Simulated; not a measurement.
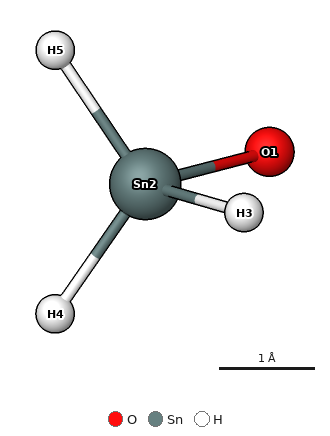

**Figure 1.** The input geometry (ball-and-stick view, seen at a tilt; atoms are numbered from 1 in the order of the input). Sticks mark near contacts. Bond lengths as drawn: H–Sn 1.71 Å and O–Sn 2.02 Å.

SnH3O: single-point calculation

- system: SnH3O, multiplicity 2
- method: B3LYP/def2-SVP, UKS, core potentials def2-SVP

The geometry was optimised with r2SCAN/def2-SVP.

### Output
```
Functional definition: B3LYP
  name "B3LYP"
  parameter a0 = 0.2
  parameter ax = 0.72
  parameter ac = 0.81
  exchange = (1 - a0 - ax)*slater_x + ax*b88_x + a0*exact_x
  correlation = (1 - ac)*vwn_rpa_c + ac*lyp_c
621 factors; integrals over basis functions are off by at most 4.0e-4 eV
mean field evaluation 1: about -7915.0143 eV, gradient 4.3e1 eV
mean field evaluation 2: about -7755.6198 eV, gradient 1.2e2 eV
mean field evaluation 4: about -7924.3804 eV, gradient 5.7e0 eV
mean field evaluation 8: about -7924.6946 eV, gradient 2.4e-1 eV
mean field evaluation 16: about -7924.6951 eV, gradient 8.0e-4 eV
mean field evaluation 32: about -7924.6951 eV, gradient 1.2e-5 eV
mean field -7924.69513544 eV, -291.2271746761 hartree, gradient 9.3e-6 eV, S^2 0.754052; 2 other end points of the search recorded, 0 dependent functions left out
reference -7924.69535857 eV, -291.2271828760 hartree; 17, 16 occupied and 38, 39 virtual orbitals, 621 factors
Total energy: -7924.69535857 eV, -291.2271828760 hartree
```

This output came from the following input.

### The input
```yaml
crystal:
  periodic: [false, false, false]
  atoms:
    - symbol: O
      position_ang: [0.569021, 0.271829, -0.458152]
    - symbol: Sn
      position_ang: [0.818010, -1.143171, 0.959548]
    - symbol: H
      position_ang: [2.486525, -1.495903, 0.827850]
    - symbol: H
      position_ang: [-0.163855, -2.488324, 0.563313]
    - symbol: H
      position_ang: [0.414800, -0.466531, 2.479441]
basis:
  gaussian: {orbitals: def2-SVP}
magnetization: {spin_polarized: true, initial_magnetization: 1}
hamiltonian: {xc: {name: B3LYP}}
```

Command:
```bash
dft run in.yaml --threads 1 --pin off --max-ram 3480MiB --events-out events.jsonl --progress --plain --runs-dir runs
```

### Key numbers

```csv
quantity,value
outcome,converged
total energy,−291.227183 hartree
basis functions,55
⟨S²⟩,0.754
SCF solution under orbital rotations,stable
hardware,"1 thread of Arm Neoverse V2, 24 GiB of memory available, shared host"
wall time,5.1 s
peak memory,0.13 GiB
```
